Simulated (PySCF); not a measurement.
## Geometry relaxation of Si2S2Cl4

Si2S2Cl4, SMILES Cl[Si]1(Cl)S[Si](Cl)(Cl)S1, computed with PBE0-D3(BJ)/def2-SVP geometry optimisation, gas phase (PySCF 2.14.0).

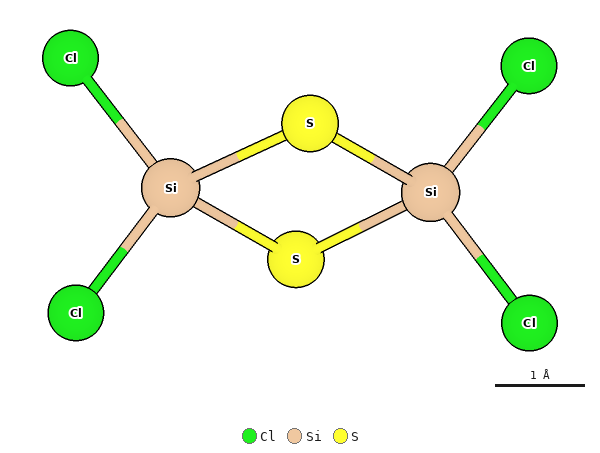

Figure 1. The structure as given in the input (ball-and-stick view, seen at a tilt).

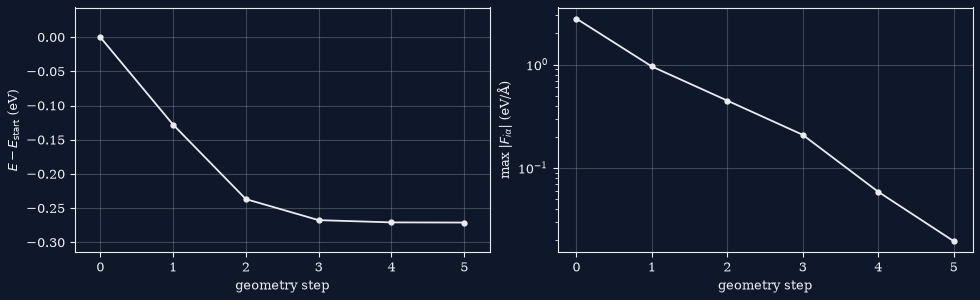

Figure 2. Progress of the relaxation, step by step (steps are counted from 0).

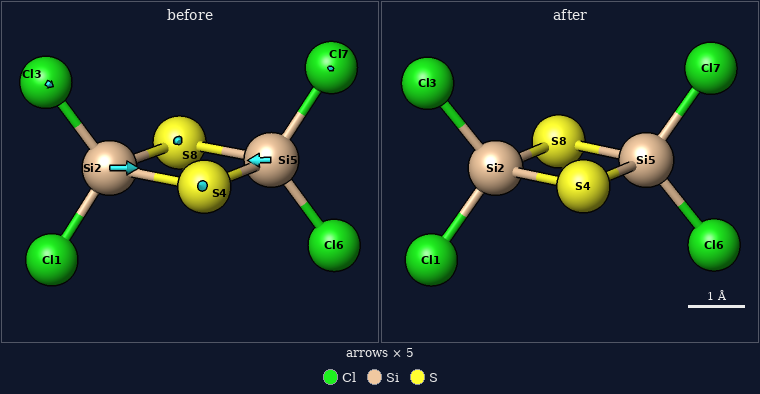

Figure 3. Before (left) and after (right) the relaxation, at one scale (ball-and-stick view, seen at a tilt). The teal arrows give the displacements, magnified 5 times. Over 5 geometry steps the energy falls by 0.271 eV. The largest force component goes from 2.8 to 0.019 eV/Å. Si2 moves most after the best rigid fit: 0.11 Å. By element the largest moves are Si 0.11 Å, S 0.05 Å, Cl 0.04 Å. Distances before and after: Cl1–Si2 1.975 → 2.042 Å, Si2–S4 2.201 → 2.136 Å, Si2–S8 2.188 → 2.136 Å, Si5–Cl6 1.999 → 2.042 Å. Among the angles that change: S4–Si2–S8 93.6° → 99.9°, Si2–S8–Si5 85.2° → 80.1°, Cl6–Si5–Cl7 112.0° → 107.6°. (Atoms are counted from 1 in the order of the input.)

The input that produced these results follows, with the program's output.

The input
```
{"job": {"xc": "PBE0", "basis": "def2-SVP", "d3": "d3bj", "grid": 2, "kind": "geom", "shake": 0.01}, "charge": 0, "multiplicity": 1}
Cl    -1.877536     1.012546    -2.177893
Si    -1.377150     0.022496    -0.543977
Cl    -2.931891    -0.944293     0.273407
S      0.362417    -1.277646    -0.900840
Si     1.368725    -0.034344     0.531439
Cl     2.907757     0.949873    -0.280829
Cl     1.906384    -1.044015     2.181293
S     -0.312629     1.286830     0.889500
```

The first line tells a small driver script what to run in PySCF; the rest is the geometry in Å.

Command:
```bash
OMP_NUM_THREADS=1 python <driver script> task.json out
```

What the program printed
```
step   0  E = -3214.38970356  max force = 0.054151
step   1  E = -3214.39440178  max force = 0.018629
step   2  E = -3214.39840498  max force = 0.008700
step   3  E = -3214.39953559  max force = 0.004056
step   4  E = -3214.39965564  max force = 0.001140
step   5  E = -3214.39966507  max force = 0.000380
optimisation converged
```

Trajectory as extended XYZ (Å, eV, eV/Å), 6 frames, from step=0 to step=5
```
8
Properties=species:S:1:pos:R:3:forces:R:3 step=0 energy=-87467.99904
Cl   -1.8775    1.0126   -2.1779   -0.5687   0.6564  -1.1526
Si   -1.3772    0.0225   -0.5440    2.7845  -0.3810   1.5067
Cl   -2.9319   -0.9443    0.2734   -0.5875  -0.2803   0.1637
S     0.3624   -1.2776   -0.9008   -0.4376  -0.0470  -0.1074
Si    1.3687   -0.0343    0.5314   -2.1453   0.1108  -0.6355
Cl    2.9078    0.9499   -0.2808    0.8139   0.3561  -0.2184
Cl    1.9064   -1.0440    2.1813    0.3509  -0.2843   0.5360
S    -0.3126    1.2868    0.8895   -0.2101  -0.1308  -0.0926
8
Properties=species:S:1:pos:R:3:forces:R:3 step=1 energy=-87468.12689
Cl   -1.9116    1.4934   -1.8302    0.1326   0.1318   0.2472
Si   -1.2528    0.3719   -0.2396   -0.9579  -0.6080  -0.8406
Cl   -2.9412   -0.4446    0.5998    0.1356   0.2182   0.1432
S    -0.1147   -1.2797   -1.0567    0.1464   0.1488   0.1394
Si    1.2701   -0.3746    0.2390    0.7120   0.4399   0.5994
Cl    2.9473    0.4492   -0.6176   -0.1837  -0.2145  -0.1079
Cl    1.9411   -1.5062    1.8147   -0.1193  -0.1069  -0.2210
S     0.1085    1.2615    1.0630    0.1344  -0.0093   0.0403
8
Properties=species:S:1:pos:R:3:forces:R:3 step=2 energy=-87468.23582
Cl   -1.9233    1.5315   -1.8250    0.0721  -0.0150   0.1618
Si   -1.2912    0.3402   -0.2807   -0.2564  -0.4199  -0.4120
Cl   -2.9682   -0.4228    0.6194    0.1224   0.1160  -0.0025
S    -0.0635   -1.2745   -1.0377   -0.1730   0.0666  -0.0397
Si    1.3044   -0.3501    0.2737    0.1987   0.4474   0.4073
Cl    2.9703    0.4270   -0.6334   -0.1171  -0.1213  -0.0062
Cl    1.9488   -1.5361    1.8142   -0.0531  -0.0119  -0.1378
S     0.0694    1.2559    1.0418    0.2064  -0.0619   0.0292
8
Properties=species:S:1:pos:R:3:forces:R:3 step=3 energy=-87468.26659
Cl   -1.9213    1.5440   -1.8126    0.0049  -0.0087   0.0226
Si   -1.3020    0.3100   -0.3063    0.0612  -0.1401  -0.0815
Cl   -2.9688   -0.4113    0.6301    0.0152   0.0156  -0.0069
S    -0.0422   -1.2711   -1.0312   -0.1409   0.0006  -0.0631
Si    1.3131   -0.3199    0.2996   -0.0495   0.2086   0.1337
Cl    2.9713    0.4101   -0.6445   -0.0032  -0.0170  -0.0004
Cl    1.9443   -1.5490    1.8035    0.0037  -0.0108  -0.0101
S     0.0524    1.2583    1.0338    0.1086  -0.0483   0.0058
8
Properties=species:S:1:pos:R:3:forces:R:3 step=4 energy=-87468.26985
Cl   -1.9191    1.5448   -1.8082   -0.0091   0.0061  -0.0133
Si   -1.3000    0.3003   -0.3127    0.0586  -0.0224   0.0048
Cl   -2.9647   -0.4093    0.6327   -0.0140  -0.0075   0.0041
S    -0.0416   -1.2708   -1.0334   -0.0434  -0.0116  -0.0273
Si    1.3109   -0.3090    0.3066   -0.0461   0.0550   0.0224
Cl    2.9696    0.4059   -0.6455    0.0183   0.0066  -0.0053
Cl    1.9397   -1.5508    1.8000    0.0099  -0.0115   0.0151
S     0.0519    1.2599    1.0330    0.0258  -0.0148  -0.0005
8
Properties=species:S:1:pos:R:3:forces:R:3 step=5 energy=-87468.27011
Cl   -1.9194    1.5442   -1.8079   -0.0051   0.0052  -0.0076
Si   -1.2980    0.2993   -0.3132    0.0195  -0.0008   0.0065
Cl   -2.9629   -0.4098    0.6334   -0.0079  -0.0044   0.0039
S    -0.0432   -1.2710   -1.0356   -0.0050  -0.0032  -0.0046
Si    1.3092   -0.3072    0.3070   -0.0141   0.0076   0.0003
Cl    2.9698    0.4057   -0.6445    0.0082   0.0038  -0.0030
Cl    1.9379   -1.5507    1.8000    0.0038  -0.0051   0.0066
S     0.0533    1.2607    1.0330    0.0005  -0.0029  -0.0021
```

Key numbers

- outcome: converged
- total energy: −3214.399665 hartree
- dipole moment: 0.00 D
- point group: D2h
- hardware: 1 CPU thread, shared host
- wall time: 60 s
- peak memory: 0.73 GiB

Hardware: one thread of Intel Xeon 6975P-C. The machine was shared with other jobs.
